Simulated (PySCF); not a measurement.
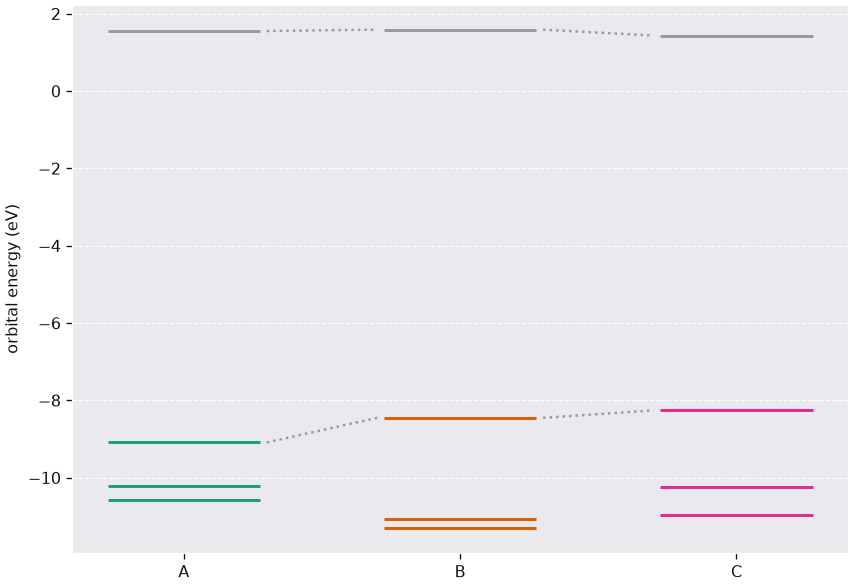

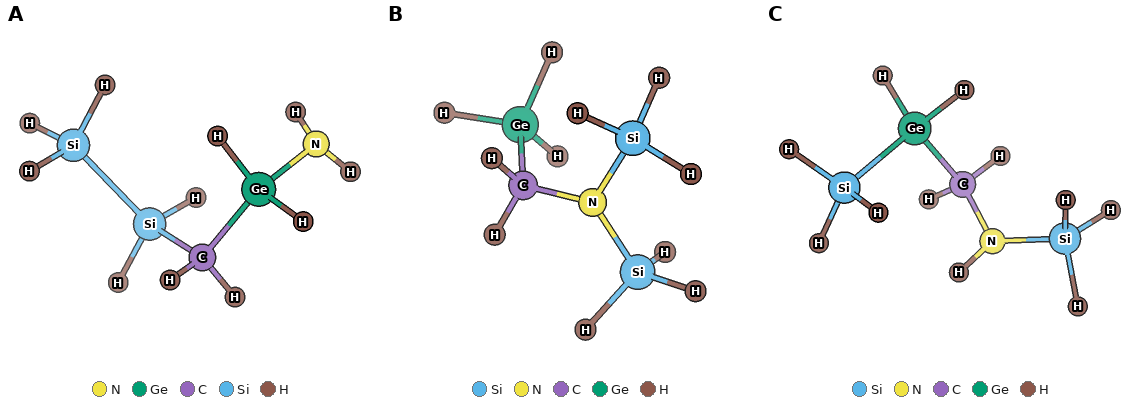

Related molecules: A is CH₁₁GeNSi₂, SMILES [NH2][GeH2][CH2][SiH2][SiH3], singlet; B is CH₁₁GeNSi₂, SMILES [SiH3]N([SiH3])[CH2][GeH3], singlet; C is CH₁₁GeNSi₂, SMILES [SiH3]N[CH2][GeH2][SiH3], singlet. Frontier orbital energies, ωB97X-D/def2-SVPD, PySCF 2.14.0, at a GFN2-xTB geometry (no frequency check); drawn are at most three filled levels and, in grey, the LUMO with any level within 0.03 eV of it; dotted lines join the HOMOs and the LUMOs.

Question: What does the change do to the frontier levels?

Answer: From A to B the HOMO rises by 0.64 eV and the LUMO hardly moves, so the separation goes from 10.64 to 10.04 eV. From A to C the HOMO rises by 0.83 eV and the LUMO falls by 0.12 eV, so the separation goes from 10.64 to 9.69 eV.

Limits of at least one run: empty levels above zero depend strongly on the basis; one conformer of a flexible molecule; the tight-binding geometry is rougher than a DFT one and adds to the error.

Timing: 3 timed runs behind this (TDDFT wB97X-D/def2-SVPD; inputs of 16 atoms) needed 80 to 89 s of wall time each, on one thread of Arm Neoverse N1. The hosts were shared with other jobs.
